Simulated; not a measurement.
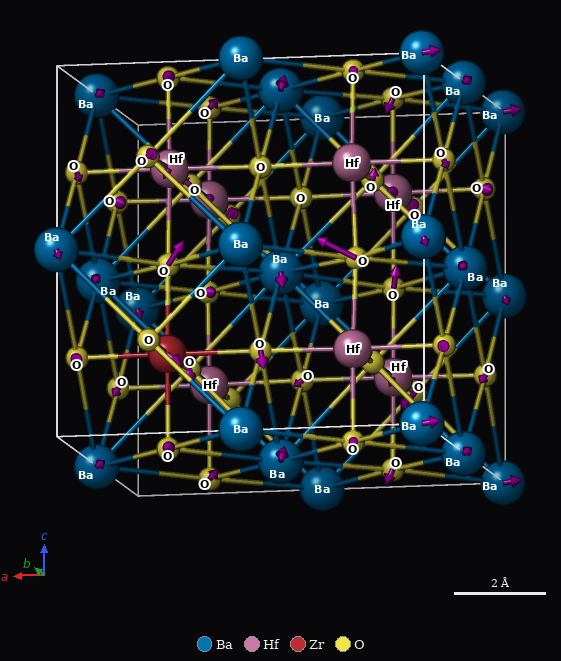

This is a relaxation of solid Ba8Hf7ZrO24 (a generated structure, set up in P1). The starting structure is drawn; purple arrows show the displacements, magnified 10 times.

A ball-and-stick model of the cell of the calculation, seen from a free direction.

The calculation used an electronic-structure code, DFT, PBEsol, PAW, plane waves.

The input:
```yaml
crystal:
  lattice:
    - [8.320800, 0.000000, 0.000000]
    - [0.000000, 8.320800, 0.000000]
    - [0.000000, 0.000000, 8.320800]
  atoms:
    - { symbol: Ba, position: [0.005369, 0.000602, 0.999768] }
    - { symbol: Ba, position: [0.001449, 0.999987, 0.503631] }
    - { symbol: Ba, position: [0.001881, 0.502441, 0.998444] }
    - { symbol: Ba, position: [0.997715, 0.502129, 0.498840] }
    - { symbol: Ba, position: [0.498169, 0.001329, 0.002206] }
    - { symbol: Ba, position: [0.500059, 0.999296, 0.500632] }
    - { symbol: Ba, position: [0.500487, 0.502275, 0.995860] }
    - { symbol: Ba, position: [0.500517, 0.498226, 0.505656] }
    - { symbol: Hf, position: [0.248616, 0.250936, 0.252822] }
    - { symbol: Hf, position: [0.250400, 0.246701, 0.750444] }
    - { symbol: Hf, position: [0.248862, 0.749074, 0.250378] }
    - { symbol: Hf, position: [0.251572, 0.750211, 0.751698] }
    - { symbol: Hf, position: [0.749503, 0.252340, 0.249540] }
    - { symbol: Hf, position: [0.749533, 0.252310, 0.748768] }
    - { symbol: Hf, position: [0.748049, 0.750677, 0.753054] }
    - { symbol: Zr, position: [0.754046, 0.749159, 0.253664] }
    - { symbol: O, position: [0.250105, 0.251484, 0.004379] }
    - { symbol: O, position: [0.248764, 0.246937, 0.494044] }
    - { symbol: O, position: [0.247681, 0.751210, 0.999559] }
    - { symbol: O, position: [0.240108, 0.749830, 0.494641] }
    - { symbol: O, position: [0.749449, 0.250068, 0.997134] }
    - { symbol: O, position: [0.754686, 0.248769, 0.500754] }
    - { symbol: O, position: [0.752457, 0.747557, 0.999178] }
    - { symbol: O, position: [0.753044, 0.746816, 0.494751] }
    - { symbol: O, position: [0.998797, 0.249067, 0.250253] }
    - { symbol: O, position: [0.002946, 0.246131, 0.753455] }
    - { symbol: O, position: [0.999195, 0.753745, 0.251163] }
    - { symbol: O, position: [0.000646, 0.752276, 0.750910] }
    - { symbol: O, position: [0.497330, 0.248903, 0.254079] }
    - { symbol: O, position: [0.499355, 0.252328, 0.746608] }
    - { symbol: O, position: [0.500426, 0.748206, 0.253810] }
    - { symbol: O, position: [0.500459, 0.750596, 0.749780] }
    - { symbol: O, position: [0.244554, 0.005312, 0.252169] }
    - { symbol: O, position: [0.248821, 0.004924, 0.748793] }
    - { symbol: O, position: [0.249217, 0.501754, 0.253342] }
    - { symbol: O, position: [0.250564, 0.499144, 0.744998] }
    - { symbol: O, position: [0.750140, 0.999071, 0.251691] }
    - { symbol: O, position: [0.751300, 0.004182, 0.745908] }
    - { symbol: O, position: [0.749933, 0.496217, 0.252463] }
    - { symbol: O, position: [0.748031, 0.499669, 0.749054] }
  symmetry: { detect: false }
kpoints:
  mp_grid: { grid: [1, 1, 1], shift: [0.25, 0.25, 0.25] }
hamiltonian:
  xc: pbesol
scf:
  occupations: { method: fermi_dirac, width: 0.01 }
relax:
  f_tol: 0.03
  max_steps: 80
  escape_saddle: false
  adjacent_minimum: "off"
  cell: { fix: [shape] }
output:
  forces: true
  eigenvalues: true
  populations: true
```

Launched with:
```bash
dft run in.yaml --threads 7 --pin off --max-ram 13300MiB --runs-dir r --events-out ev --progress --plain
```

Q: Atoms of which element are displaced furthest, and by how much?

A: Oxygen: up to 0.10 Å, against 0.05 Å for zirconium.

Q: What happened in the run?

A: The energy falls by 9.1 meV per atom in 3 geometry steps. The largest force component goes from 1.5 to 0.027 eV/Å. Pressure: 0.28 GPa at the start and −0.02 GPa at the end. The largest move is that of O20, 0.10 Å roughly along [3 1 2]. By element the largest moves are O 0.10 Å, Zr 0.05 Å, Ba 0.05 Å, Hf 0.03 Å. The lattice vectors keep their values. Some distances before and after: Zr16–O24 2.006 → 2.087 Å, Hf15–O24 2.150 → 2.074 Å, Ba4–O20 2.884 → 2.958 Å, Ba6–O20 2.998 → 2.924 Å. Among the angles between lasting bonds that change: Hf11–O20–Hf12 175.4° → 179.1°, Ba2–O20–Ba8 176.0° → 179.4°, Ba8–O20–Hf12 86.5° → 89.8°. The space group stays P1 (No. 1).

Cost: a run of the calculation behind this (40 atoms in its input) took 28 s on 7 threads of Arm Neoverse V2. The host was shared, so the time is rough. The program was a development build.
